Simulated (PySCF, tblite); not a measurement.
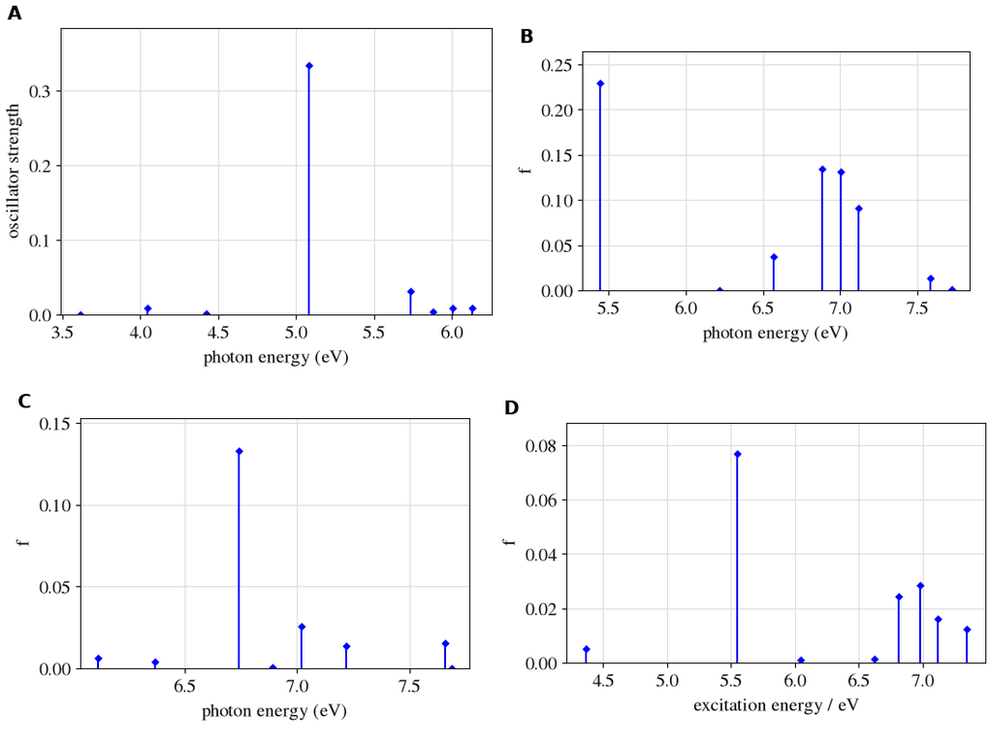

Vertical TDDFT excitations, B3LYP/def2-SVPD with PySCF, at a GFN2-xTB geometry (a minimum by its frequencies), gas phase. Each panel shows the lowest singlet states that were computed.

Assign the panels.
1. C₄H₉BO, SMILES [BH3-][O+]1CC=CC1
2. C₄H₉BO, SMILES BO/C=C/CC
3. C₄H₉BO, SMILES BC1(OC)CC1
4. C₄H₉OPSi₂, SMILES C[SiH2]P[SiH2]C#CC=O

A: 4 (S1 at 3.62 eV, brightest at 5.08 eV)
B: 2 (S1 at 5.45 eV, brightest at 5.45 eV)
C: 1 (S1 at 6.11 eV, brightest at 6.74 eV)
D: 3 (S1 at 4.36 eV, brightest at 5.55 eV)

Limits of at least one run: core orbitals are frozen in the response; one conformer of a flexible molecule; states above the negative HOMO energy depend on the basis; the tight-binding geometry is rougher than a DFT one and adds to the error.
